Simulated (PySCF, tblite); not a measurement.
# C₄H₆BF: geometry, infrared bands, NMR shifts and spin-spin couplings, part 2 of 2

tblite 0.8.0 and PySCF 2.14.0. Atoms count from 0. Earlier steps stand in the parts before.

### Step 5. Indirect couplings: B3LYP/pcJ-1

The job: settings as JSON, then the geometry in Å.

```
{"job": {"kind": "j", "xc": "B3LYP", "basis": "pcJ-1"}, "charge": 0, "multiplicity": 1}
B     -2.271114     0.736886     0.801575
C     -1.494439    -0.482194     0.182302
C     -0.067739    -0.315818     0.020284
C      1.113065    -0.133168    -0.086389
C      2.544303     0.019413    -0.247556
F      3.112913    -1.104443    -0.815727
H     -1.716976     1.715460     1.115764
H     -3.427071     0.639065     0.947368
H     -1.930473    -0.729025    -0.793004
H     -1.670821    -1.367643     0.804560
H      2.775796     0.859170    -0.914948
H      3.033754     0.161611     0.724464
```

Method: B3LYP/pcJ-1 indirect spin-spin coupling, non-relativistic, gas phase.

Output:

```text
coarse grid: 10240 points
cycle   1  E = -280.5332036311  dE =  5.698e-01  |g| = 5.830e-01  |ddm| = 3.062e+00
cycle   2  E = -280.5017865910  dE =  3.142e-02  |g| = 7.702e-01  |ddm| = 1.249e+00
cycle   3  E = -280.5948416032  dE = -9.306e-02  |g| = 1.147e-01  |ddm| = 7.217e-01
cycle   4  E = -280.5963622270  dE = -1.521e-03  |g| = 6.946e-02  |ddm| = 1.339e-01
cycle   5  E = -280.5973425183  dE = -9.803e-04  |g| = 2.623e-02  |ddm| = 6.092e-02
cycle   6  E = -280.5975015278  dE = -1.590e-04  |g| = 4.012e-03  |ddm| = 2.163e-02
cycle   7  E = -280.5975053128  dE = -3.785e-06  |g| = 7.818e-04  |ddm| = 4.619e-03
final grid: 99880 points
cycle   8  E = -280.6471140371  dE = -1.169e-04  |g| = 6.080e-03  |ddm| = 2.011e-02
cycle   9  E = -280.6471095141  dE =  4.523e-06  |g| = 7.921e-03  |ddm| = 1.049e-02
cycle  10  E = -280.6471208734  dE = -1.136e-05  |g| = 1.046e-03  |ddm| = 6.168e-03
cycle  11  E = -280.6471209512  dE = -7.782e-08  |g| = 7.225e-04  |ddm| = 1.257e-03
cycle  12  E = -280.6471210497  dE = -9.846e-08  |g| = 2.996e-04  |ddm| = 6.150e-04
cycle  13  E = -280.6471210703  dE = -2.057e-08  |g| = 2.184e-05  |ddm| = 2.203e-04
cycle  14  E = -280.6471210703  dE = -9.300e-11  |g| = 8.451e-06  |ddm| = 2.709e-05
converged SCF energy = -280.6471210703

Indirect spin-spin couplings (Hz)
  i      j    bonds     total        FC       PSO       DSO        SD
  0 B    1 C    1     46.695    48.785    -2.514     0.149     0.275
  0 B    2 C    2     -4.781    -4.713    -0.021    -0.008    -0.038
  0 B    3 C    3      2.197     2.403    -0.126    -0.067    -0.014
  0 B    4 C    4     -0.692    -0.690     0.027    -0.037     0.008
  0 B    5 F    5      9.114     8.906     0.122    -0.190     0.276
  0 B    6 H    1    139.312   140.217    -1.893     0.331     0.657
  0 B    7 H    1    133.253   134.195    -1.845     0.304     0.600
  0 B    8 H    2     -5.629    -5.545     0.094    -0.354     0.176
  0 B    9 H    2     -5.581    -5.516     0.100    -0.347     0.182
  0 B   10 H    5      0.701     0.758     0.087    -0.135    -0.008
  0 B   11 H    5      0.623     0.679     0.088    -0.137    -0.008
  1 C    2 C    1     72.149    73.841    -1.888     0.197         -
  1 C    3 C    2     12.234    12.609    -0.248    -0.127         -
  1 C    4 C    3      1.335     1.324     0.070    -0.058         -
  1 C    5 F    4     -2.847    -2.799     0.023    -0.166     0.095
  1 C    6 H    2      3.931     4.360    -0.240    -0.190         -
  1 C    7 H    2      6.577     7.028    -0.284    -0.167         -
  1 C    8 H    1    124.836   122.649     1.462     0.725         -
  1 C    9 H    1    124.221   122.022     1.472     0.727         -
  1 C   10 H    4     -1.414    -1.405     0.211    -0.221         -
  1 C   11 H    4     -1.407    -1.397     0.211    -0.220         -
  2 C    3 C    1    199.042   191.269     7.608     0.165         -
  2 C    4 C    2     14.206    14.390    -0.072    -0.111         -
  2 C    5 F    3     10.687    10.431    -0.176    -0.262     0.693
  2 C    6 H    3      7.250     7.142     0.005     0.104         -
  2 C    7 H    3     11.210    11.191     0.313    -0.293         -
  2 C    8 H    2    -10.558   -10.395    -0.042    -0.122         -
  2 C    9 H    2    -10.751   -10.586    -0.047    -0.118         -
  2 C   10 H    3      4.646     4.196     0.837    -0.388         -
  2 C   11 H    3      4.732     4.281     0.839    -0.388         -
  3 C    4 C    1     86.480    88.094    -1.861     0.248         -
  3 C    5 F    2     16.928    19.500    -2.380    -0.045    -0.147
  3 C    6 H    4     -0.266    -0.150    -0.083    -0.033         -
  3 C    7 H    4      1.073     1.055     0.283    -0.265         -
  3 C    8 H    3      4.596     4.286     0.691    -0.381         -
  3 C    9 H    3      4.521     4.222     0.677    -0.377         -
  3 C   10 H    2     -6.624    -6.453    -0.057    -0.114         -
  3 C   11 H    2     -6.569    -6.398    -0.059    -0.113         -
  4 C    5 F    1   -224.522  -279.860    31.497     0.639    23.202
  4 C    7 H    5     -0.158    -0.141     0.134    -0.150         -
  4 C    8 H    4     -1.366    -1.339     0.173    -0.200         -
  4 C    9 H    4     -1.437    -1.411     0.172    -0.198         -
  4 C   10 H    1    158.542   157.854    -0.268     0.956         -
  4 C   11 H    1    158.425   157.736    -0.266     0.955         -
  5 F    6 H    6     -0.172    -0.325     0.499    -0.502     0.156
  5 F    7 H    6      1.810     1.719     0.553    -0.559     0.096
  5 F    8 H    5      5.800     5.803     0.562    -0.462    -0.103
  5 F    9 H    5      5.223     5.227     0.565    -0.466    -0.102
  5 F   10 H    2     54.082    48.612    10.612    -1.365    -3.777
  5 F   11 H    2     54.029    48.549    10.619    -1.366    -3.773
  6 H    7 H    2      6.067     6.321     2.057    -2.311         -
  6 H    8 H    3      1.930     2.074     1.671    -1.815         -
  6 H    9 H    3      1.756     1.898     1.652    -1.793         -
  7 H    8 H    3      1.625     1.705     0.522    -0.602         -
  7 H    9 H    3      1.478     1.556     0.524    -0.602         -
  8 H    9 H    2    -25.640   -25.807     2.415    -2.248         -
  8 H   10 H    5      2.161     2.243     0.564    -0.646         -
  8 H   11 H    5      4.987     5.075     0.983    -1.071         -
  9 H   10 H    5      5.108     5.196     0.983    -1.071         -
  9 H   11 H    5      2.372     2.453     0.544    -0.626         -
 10 H   11 H    2    -15.000   -15.049     2.487    -2.437         -
```

Run time: 44 s. Hardware: 1 thread of Arm Neoverse V1, shared host; peak memory 0.89 GiB.

A choice of the couplings up to four bonds, sorted by the number of bonds, with means over like pairs; isotopes 11B, 13C, 19F, 1H:

| pair | bonds | J (Hz) | Fermi contact (Hz) |
| --- | --- | --- | --- |
| C4–F5 | 1 | -224.5 | -279.9 |
| C2–C3 | 1 | 199.0 | 191.3 |
| C4–H10 | 1 | 158.5 | 157.8 |
| B0–H6 | 1 | 136.3 | 137.2 |
| C1–H8 | 1 | 124.5 | 122.3 |
| C3–C4 | 1 | 86.5 | 88.1 |
| C1–C2 | 1 | 72.1 | 73.8 |
| B0–C1 | 1 | 46.7 | 48.8 |
| F5–H10 | 2 | 54.1 | 48.6 |
| H8–H9 | 2 | -25.6 | -25.8 |
| C3–F5 | 2 | 16.9 | 19.5 |
| H10–H11 | 2 | -15.0 | -15.0 |
| C2–C4 | 2 | 14.2 | 14.4 |
| C1–C3 | 2 | 12.2 | 12.6 |
| C2–H8 | 2 | -10.7 | -10.5 |
| C3–H10 | 2 | -6.6 | -6.4 |
| H6–H7 | 2 | 6.1 | 6.3 |
| C2–F5 | 3 | 10.7 | 10.4 |
| C2–H6 | 3 | 9.2 | 9.2 |
| C2–H10 | 3 | 4.7 | 4.2 |
| C3–H8 | 3 | 4.6 | 4.3 |
| B0–C3 | 3 | 2.2 | 2.4 |
| H6–H8 | 3 | 1.7 | 1.8 |
| C1–C4 | 3 | 1.3 | 1.3 |
| C1–F5 | 4 | -2.8 | -2.8 |
| C1–H10 | 4 | -1.4 | -1.4 |
| C4–H8 | 4 | -1.4 | -1.4 |

The spin-dipole term was solved for some atoms only; pairs without it lack that part.

Quadrupole couplings from the field gradients of the same density:

```
atom  isotope  eQq/h (MHz)     η
  B0      11B        6.031  0.08
```

Shifts (PBE0/pcSseg-1, scaled to CDCl3 for protons on carbon, raw for the others) and these couplings together give the proton spectrum at 500 MHz below. H–H couplings in it are scaled by factors fitted to measured ones, so they differ from the table. Couplings to quadrupolar nuclei are left out.

1H NMR δ 7.93 (br, 2H), 5.17 (m, 2H), 2.75 (m, 2H).

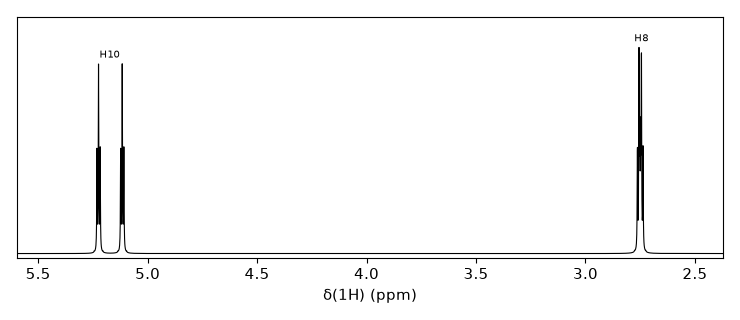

Simulated proton spectrum at 500 MHz, by exact diagonalisation of each spin system; lines 1.2 Hz wide, exchangeable protons uncoupled, protons on B, Al or Ga left out.

### Step 6. What came out

This closing draws on all 2 parts.

| quantity | value |
| --- | --- |
| strongest single infrared mode (GFN2-xTB) | 856 cm⁻¹, 224 km/mol |
| zero-point energy (GFN2-xTB) | 53.2 kcal/mol |
| 13C shifts against TMS (PBE0/pcSseg-1) | 100.3, 80.2, 74.1, 23.2 ppm |
| 1H shifts against TMS (PBE0/pcSseg-1, means over atoms taken as alike) | 7.93, 5.38, 2.80 ppm |
| 11B shifts against BF3·OEt2 (PBE0/pcSseg-1) | 91.3 ppm |
| 19F shifts against CFCl3 (PBE0/pcSseg-1) | -244.3 ppm |
| surface potential, least and greatest | -1.27 V and 1.78 V |
| largest coupling of the table (B3LYP/pcJ-1) | 1J(C,F) C4–F5, -224.5 Hz |

The optimisation took 61 steps and gained 0.327 eV; among the close pairs (by a distance rule), C1–C2 changed most, from 1.478 to 1.445 Å. All 30 modes are real, so the xTB geometry is a minimum. The strongest single mode, at 856 cm⁻¹, has its largest shares on H6, B0 and H7 (the list is cut at 3 atoms). GFN2-xTB is a fitted tight-binding method: band positions and strengths are rough. Its intensities can rank the bands wrongly. By nearest atom (PBE0/pcSseg-1), the HOMO sits on C2, C3 about 38 % each and the LUMO on B0 54 %; H6, H7 about 16 % each. Of the pairs tabulated at B3LYP/pcJ-1, C4–F5 couples most strongly (-224.5 Hz; Fermi contact -279.9 Hz).
